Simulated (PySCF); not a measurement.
System: C7H10Cl2Si.

```xyz
20

C     3.6181   -0.9519   -0.1173
C     2.2707   -0.4316   -0.0864
C     1.1409   -0.0151   -0.0588
C    -0.1547    0.5436   -0.0469
Si   -0.2013    2.4208   -0.3422
C    -1.2253   -0.2490    0.1455
C    -1.1386   -1.7300    0.3516
C    -2.5994    0.3187    0.1398
Cl   -3.5055   -0.1253    1.6129
Cl   -3.5129   -0.2733   -1.2871
H     4.0750   -0.8554    0.8679
H     3.6108   -2.0046   -0.4005
H     4.2172   -0.3948   -0.8377
H     1.1744    2.8726   -0.5341
H    -0.7894    3.0822    0.8265
H    -0.9975    2.7029   -1.5395
H    -0.1317   -2.0844    0.1504
H    -1.8406   -2.2401   -0.3067
H    -1.4024   -1.9819    1.3788
H    -2.6129    1.4073    0.0810
```

Geometry: GFN2-xTB.

Computed with PBE0/pcSseg-1, SCF density, gas phase, non-relativistic (PySCF).

> Predict the electron density and electron localisation function between the atoms.

C–C (1.20 Å): the density is about 2.7 e/Å³ at the midpoint; the ELF peaks at about 0.85 between the atoms; a short, multiple covalent bond.
C–Si (1.90 Å): ρ at the midpoint is about 0.91 e/Å³; the ELF peaks at about 0.95 between the atoms; localised, covalent bonding.
C–H (1.09 Å): the density is about 2 e/Å³ at the midpoint; the ELF climbs to about 1 towards the hydrogen, as it does in any bond to H (a covalent bond by its length).
C–C (1.35 Å): ρ is about 2.2 e/Å³ halfway; the ELF peaks at about 0.90 between the atoms; a covalent bond.

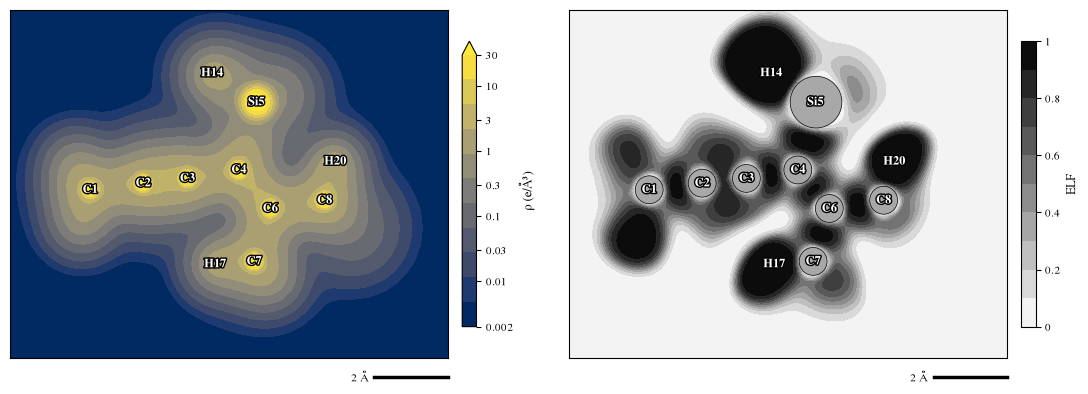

Computed electron density and electron localisation function on the plane of atoms C7, C6 and C8, in this order. Grey discs cover the atomic cores in the ELF map. 

The PBE0/pcSseg-1 NMR shielding run behind this (20 atoms in its input) took 2.2 min (wall time) on one thread of Arm Neoverse N1, with a peak memory of 1.1 GiB. The host was shared, so the time is rough.
